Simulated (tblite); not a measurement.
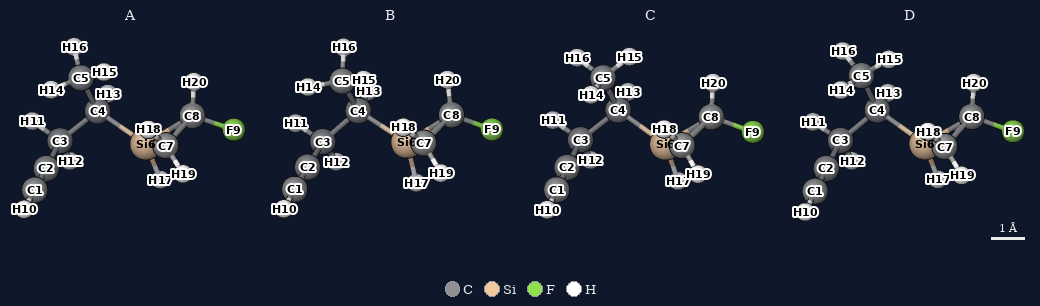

4 geometries from one relaxation of C$_{7}$H$_{11}$FSi, in shuffled order. A ball-and-stick model, seen at a tilt.

Method: tblite, GFN2-xTB geometry optimisation, gas phase. 

### Order the frames from highest to lowest energy.

B, A, D, C. They are steps 0, 36, 48, 89, at +62.6 kJ/mol, +11.0 kJ/mol, +4.27 kJ/mol relative to the last. The largest move after the best rigid fit is that of H15, 0.99 Å. By element the largest moves are H 0.99 Å, F 0.29 Å, C 0.13 Å, Si 0.07 Å. Some distances before and after: Si6–C8 1.836 → 1.898 Å, C4–Si6 1.864 → 1.902 Å, C7–H19 1.116 → 1.080 Å, C5–H16 1.125 → 1.090 Å. Bond angles that change, for instance: F9–C8–H20 118.3° → 107.9°, Si6–C8–H20 117.6° → 125.6°, C7–C8–H20 111.5° → 117.6°. Among other motions, torsion angles change about C4–C5 by about 55°. After 89 geometry steps the energy has fallen by 62.6 kJ/mol.

Cost: the GFN2-xTB geometry optimisation behind this (20 atoms in its input) needed 1.3 s of wall time on one thread of Arm Neoverse N1, with a peak memory of 0.18 GiB. The host was shared, so the time is rough.
